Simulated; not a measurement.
SnH$_{3}$OCl$_{3}$: several calculations on one system

### Relaxation

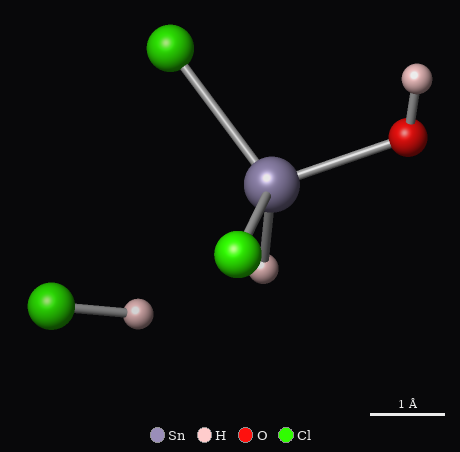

SnH$_{3}$OCl$_{3}$, before the relaxation. A ball-and-stick model, seen from a free direction.

The run was meant to prepare an end point of a later path (reaction) calculation, from a guessed geometry; whether the relaxed structure still is that end point isn't judged here.

These are results of an electronic-structure code, RKS PBE0/def2-SVP, not measurements.

Input file:
```yaml
crystal:
  periodic: [false, false, false]
  atoms:
    - { symbol: Sn, position_ang: [0.146574, -0.076581, -0.032704] }
    - { symbol: H, position_ang: [-0.064228, 0.049236, 1.677496] }
    - { symbol: O, position_ang: [2.077811, -0.255364, -0.340855] }
    - { symbol: H, position_ang: [2.291604, -0.553114, -1.232235] }
    - { symbol: Cl, position_ang: [-0.618033, 1.81458, -1.165216] }
    - { symbol: Cl, position_ang: [-0.885876, -1.950308, -0.961099] }
    - { symbol: Cl, position_ang: [-3.001466, 0.038177, 1.736024] }
    - { symbol: H, position_ang: [-1.811185, -0.018725, 2.32769] }
basis:
  gaussian: { orbitals: def2-SVP }
hamiltonian:
  xc: pbe0
relax:
  f_tol: 0.03
  max_steps: 50
```

Command:
```bash
dft run input.yaml --threads 2 --pin off --max-ram 3072MiB --backend cpu --events-out ev --progress --plain --runs-dir out
```

Predict the outcome.

The atom that moves furthest after the best rigid fit is H8 (1.56 Å). By element the largest moves are H 1.56 Å, Cl 0.73 Å, Sn 0.34 Å, O 0.21 Å. Among the contacts that change: Sn1–H2 1.728 → 1.689 Å, Cl7–H8 1.330 → 1.295 Å, Sn1–Cl6 2.332 → 2.363 Å. Bond angles that change, for instance: H2–Sn1–Cl5 112.4° → 115.3°, Cl5–Sn1–Cl6 108.2° → 105.7°. The energy falls by 26.2 kJ/mol in 28 accepted moves (33 points after the start). The largest force component goes from 1.2 to 0.019 eV/Å. The line search rejected the trial steps at points 8, 11, 14, 18, 24 of the run, counted from 0. The run took 2.2 min on 2 threads of Arm Neoverse V1 (shared host), peak memory 0.29 GiB.

History of the run:

```json
{"step": "0", "E − E(0), kJ/mol": "0.00", "largest force component, eV/Å": "1.2280", "note": ""}
{"step": "1", "E − E(0), kJ/mol": "-6.62", "largest force component, eV/Å": "0.6267", "note": ""}
{"step": "2", "E − E(0), kJ/mol": "-7.77", "largest force component, eV/Å": "0.9033", "note": ""}
{"step": "3", "E − E(0), kJ/mol": "-11.68", "largest force component, eV/Å": "0.1315", "note": ""}
{"step": "4", "E − E(0), kJ/mol": "-12.89", "largest force component, eV/Å": "0.1656", "note": ""}
{"step": "5", "E − E(0), kJ/mol": "-13.35", "largest force component, eV/Å": "0.2237", "note": ""}
{"step": "6", "E − E(0), kJ/mol": "-13.76", "largest force component, eV/Å": "0.2125", "note": ""}
{"step": "7", "E − E(0), kJ/mol": "-13.76", "largest force component, eV/Å": "0.2416", "note": ""}
{"step": "8", "E − E(0), kJ/mol": "-13.23", "largest force component, eV/Å": "0.7561", "note": "rejected"}
{"step": "9", "E − E(0), kJ/mol": "-14.06", "largest force component, eV/Å": "0.1822", "note": ""}
{"step": "10", "E − E(0), kJ/mol": "-14.13", "largest force component, eV/Å": "0.2188", "note": ""}
{"step": "11", "E − E(0), kJ/mol": "-13.15", "largest force component, eV/Å": "0.8637", "note": "rejected"}
{"step": "12", "E − E(0), kJ/mol": "-14.45", "largest force component, eV/Å": "0.0729", "note": ""}
{"step": "14", "E − E(0), kJ/mol": "-14.61", "largest force component, eV/Å": "0.4943", "note": "rejected"}
{"step": "15", "E − E(0), kJ/mol": "-14.86", "largest force component, eV/Å": "0.1846", "note": ""}
{"step": "16", "E − E(0), kJ/mol": "-15.08", "largest force component, eV/Å": "0.1706", "note": ""}
{"step": "17", "E − E(0), kJ/mol": "-15.43", "largest force component, eV/Å": "0.0814", "note": ""}
{"step": "18", "E − E(0), kJ/mol": "-15.36", "largest force component, eV/Å": "0.3979", "note": "rejected"}
{"step": "20", "E − E(0), kJ/mol": "-15.83", "largest force component, eV/Å": "0.1320", "note": ""}
{"step": "21", "E − E(0), kJ/mol": "-15.85", "largest force component, eV/Å": "0.3359", "note": ""}
{"step": "22", "E − E(0), kJ/mol": "-16.81", "largest force component, eV/Å": "0.0635", "note": ""}
{"step": "23", "E − E(0), kJ/mol": "-17.86", "largest force component, eV/Å": "0.1024", "note": ""}
{"step": "25", "E − E(0), kJ/mol": "-18.46", "largest force component, eV/Å": "0.0637", "note": ""}
{"step": "26", "E − E(0), kJ/mol": "-19.08", "largest force component, eV/Å": "0.2924", "note": ""}
{"step": "27", "E − E(0), kJ/mol": "-19.65", "largest force component, eV/Å": "0.6981", "note": ""}
{"step": "28", "E − E(0), kJ/mol": "-21.48", "largest force component, eV/Å": "0.3884", "note": ""}
{"step": "29", "E − E(0), kJ/mol": "-21.55", "largest force component, eV/Å": "1.1291", "note": ""}
{"step": "31", "E − E(0), kJ/mol": "-24.41", "largest force component, eV/Å": "0.2651", "note": ""}
{"step": "32", "E − E(0), kJ/mol": "-25.25", "largest force component, eV/Å": "0.2304", "note": ""}
{"step": "33", "E − E(0), kJ/mol": "-26.15", "largest force component, eV/Å": "0.0194", "note": ""}
```

The structure at the end:

```xyz
8

Sn    0.3580    0.0873    0.1787
H     0.4971    0.4155    1.8301
O     2.1404   -0.3568   -0.5095
H     2.1521   -0.5496   -1.4552
Cl   -0.5029    1.8291   -1.1136
Cl   -1.0213   -1.7790   -0.2642
Cl   -2.8374    0.1971    2.0763
H    -2.6509   -0.7958    1.2664
```

After the run, drawn alike:

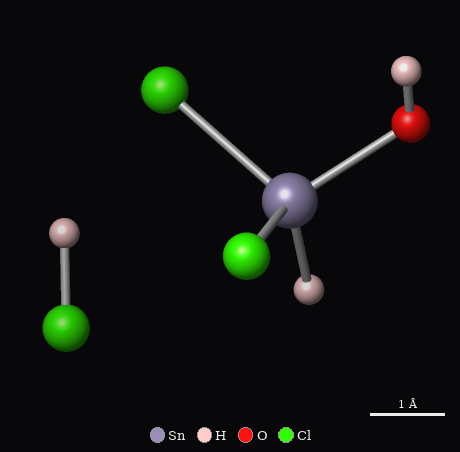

### Relaxation

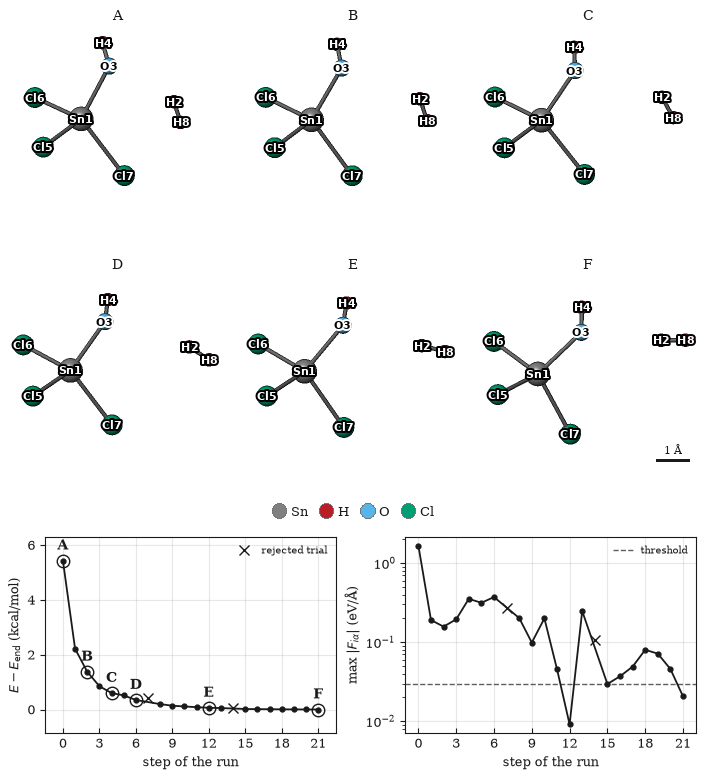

Frames of a relaxation of SnH₃OCl₃, marked on the history of the run. A ball-and-stick model, seen face on.

The run was meant to prepare an end point of a later path (reaction) calculation, from a guessed geometry; whether the relaxed structure still is that end point isn't judged here.

Theory: RKS PBE0/def2-SVP. Settings: no spin polarisation; force threshold 0.03 eV/Å; at most 50 steps.

**What happens along the run?**

Over 19 accepted moves (21 points after the start) the energy falls by 5.43 kcal/mol. The largest force component goes from 1.7 to 0.021 eV/Å. The line search rejected the trial steps at points 7, 14 of the run, counted from 0. The forces were under the threshold at step 12 (counted from 0), but the run went on from there. The largest move after the best rigid fit is that of H8, 1.47 Å. By element the largest moves are H 1.47 Å, Cl 0.81 Å, O 0.55 Å, Sn 0.46 Å. Near-neighbour distances that change, for instance: Sn1–Cl7 2.382 → 2.317 Å, H2–H8 0.718 → 0.762 Å. Among the angles between lasting bonds that change: O3–Sn1–Cl7 119.1° → 110.3°, O3–Sn1–Cl6 105.8° → 108.7°, Cl6–Sn1–Cl7 106.9° → 109.6°. From step 0 to 2: H atoms move most (0.36 Å), energy −4.06 kcal/mol. From step 2 to 4: H8 moves most (0.36 Å), energy −0.78 kcal/mol. From step 4 to 6: H8 moves most (0.28 Å), energy −0.25 kcal/mol. From step 6 to 12: H8 moves most (0.24 Å), energy −0.28 kcal/mol. From step 12 to 21: H8 moves most (0.37 Å), energy −0.06 kcal/mol.

```tsv
step	E − E(0), kcal/mol	largest force component, eV/Å	note
0	0.00	1.6645	
1	-3.22	0.1907	
2	-4.06	0.1573	
3	-4.58	0.1946	
4	-4.83	0.3536	
5	-4.92	0.3151	
6	-5.09	0.3727	
7	-5.03	0.2721	rejected
8	-5.24	0.2021	
9	-5.29	0.0988	
10	-5.32	0.2001	
11	-5.35	0.0456	
12	-5.37	0.0091	
13	-5.38	0.2479	
14	-5.37	0.1064	rejected
15	-5.41	0.0296	
16	-5.42	0.0370	
17	-5.42	0.0490	
18	-5.43	0.0801	
19	-5.43	0.0716	
20	-5.43	0.0457	
21	-5.43	0.0206
```

Limits of the set-up: the start holds two separate molecules, 2.3 Å apart at their closest, whose relative position is a soft coordinate and is computed without a dispersion correction.

### Path

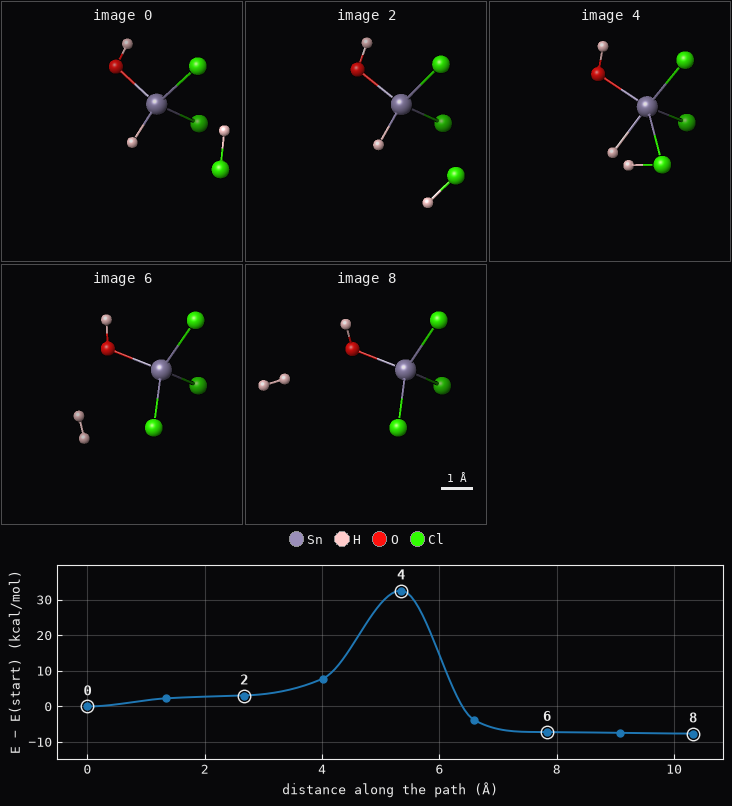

NEB run on SnH$_{3}$OCl$_{3}$, made up at the start of SnH2OCl2 and HCl. Images are numbered from 0 (start) to 8 (end). A ball-and-stick model, seen from a free direction.

Theory: RKS PBE0/def2-SVP. Set-up: 7 movable images; climbing image; force threshold 0.05 eV/Å; iteration limit 49; starting path through a guess of the saddle point.

### Describe the mechanism and the energy profile.

The highest point, image 4, lies 32.6 kcal/mol above the start and 40.2 kcal/mol above the end; the end is at −7.6 kcal/mol relative to the start. Breaking: Cl–H (1.29 → 4.78 Å), H–Sn (1.69 → 4.00 Å). Forming: H–H (3.42 → 0.76 Å), Cl–Sn (3.72 → 2.32 Å). The band is converged.

Limits of the set-up: the start holds two separate molecules, 2.4 Å apart at their closest, whose relative position is a soft coordinate and is computed without a dispersion correction.

Cost: 12 min on 2 threads of Arm Neoverse V1 (shared host), peak memory 0.3 GiB.
